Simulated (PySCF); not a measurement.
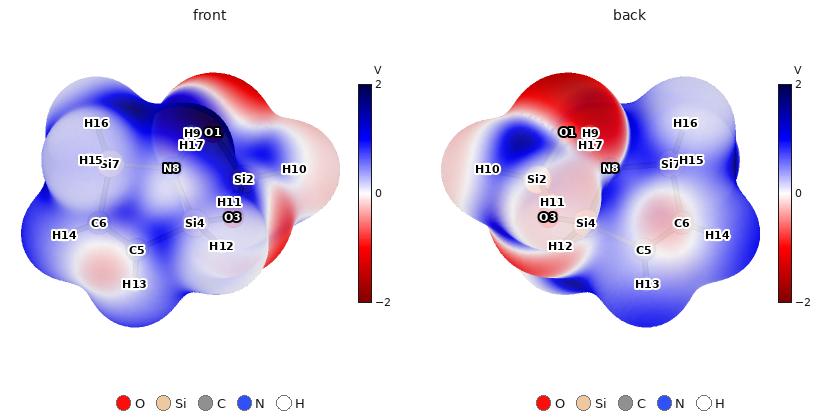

The picture shows: C2H9NO2Si3. The molecular electrostatic potential painted on the density surface at 0.002 e/bohr³, seen from the front and from behind; the colour scale runs from red (negative) to blue (positive).

Geometry: GFN2-xTB.

Level of theory: B3LYP/def2-SVPD, SCF density, gas phase (PySCF).

```yaml
atoms:
  - { symbol: O, position_ang: [-1.8789, 0.7842, 1.5296] }
  - { symbol: Si, position_ang: [-2.5925, -0.3970, 0.6808] }
  - { symbol: O, position_ang: [-1.7082, -0.7025, -0.6637] }
  - { symbol: Si, position_ang: [-0.2354, -0.3439, -1.2308] }
  - { symbol: C, position_ang: [1.1407, -1.4375, -0.5608] }
  - { symbol: C, position_ang: [2.1077, -0.8113, 0.1079] }
  - { symbol: Si, position_ang: [1.9183, 1.0541, 0.2538] }
  - { symbol: N, position_ang: [0.3583, 1.1273, -0.5013] }
  - { symbol: H, position_ang: [-1.0213, 1.0765, 1.2083] }
  - { symbol: H, position_ang: [-3.8763, 0.0694, 0.1758] }
  - { symbol: H, position_ang: [-2.6166, -1.6300, 1.4573] }
  - { symbol: H, position_ang: [-0.4196, -0.2668, -2.6747] }
  - { symbol: H, position_ang: [1.1586, -2.5101, -0.7063] }
  - { symbol: H, position_ang: [2.9429, -1.3519, 0.5351] }
  - { symbol: H, position_ang: [2.9419, 1.7892, -0.4989] }
  - { symbol: H, position_ang: [1.8178, 1.5499, 1.6332] }
  - { symbol: H, position_ang: [-0.0445, 2.0123, -0.7553] }
```

### Where is the surface potential most negative and most positive?

The most negative region (about −1.5 V, or −35 kcal/mol for a unit charge) lies over O1, the most positive (about +1.9 V, or +44 kcal/mol for a unit charge) over Si7 and H17. O1 is a likely acceptor of a hydrogen bond.

### How polar is the molecule by this calculation?

Its dipole moment is 2.10 D.

Run time: the TDDFT B3LYP/def2-SVPD run behind this (17 atoms in its input) needed 2.2 min on one thread of Arm Neoverse N1, with a peak memory of 1 GiB. The host was shared, so the time is rough.
